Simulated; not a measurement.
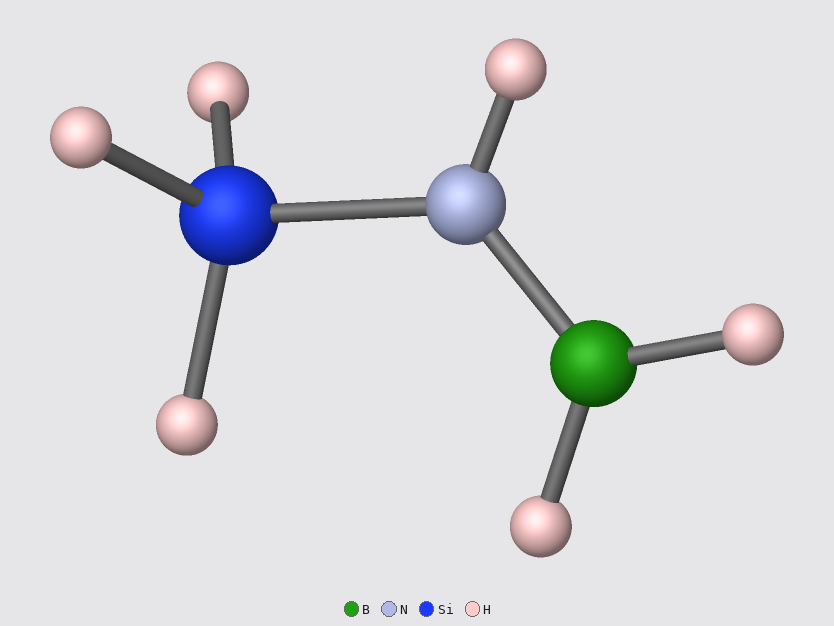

Sticks follow a distance rule. Harmonic vibrations computed with RKS PBE0-D4/def2-TZVP at a stationary point of the same level.

Minimum or transition state?

Answer. A minimum: no imaginary frequency, and the lowest mode lies at 81 cm⁻¹.

How many vibrational modes are there, and where do they lie?

Answer. 21 modes: 81, 286, 312, 673, 709, 739, 808, 937, 942, 972, 973, 1017, 1173, 1278, 1410, 2220, 2224, 2265, 2568, 2650, 3589 cm⁻¹.

Cost: the PBE0-D4/def2-TZVP vibrational analysis behind this (9 atoms in its input) took 32 s (wall time) on 4 threads of Arm Neoverse V2. The host was shared with other jobs. The program was a development build.
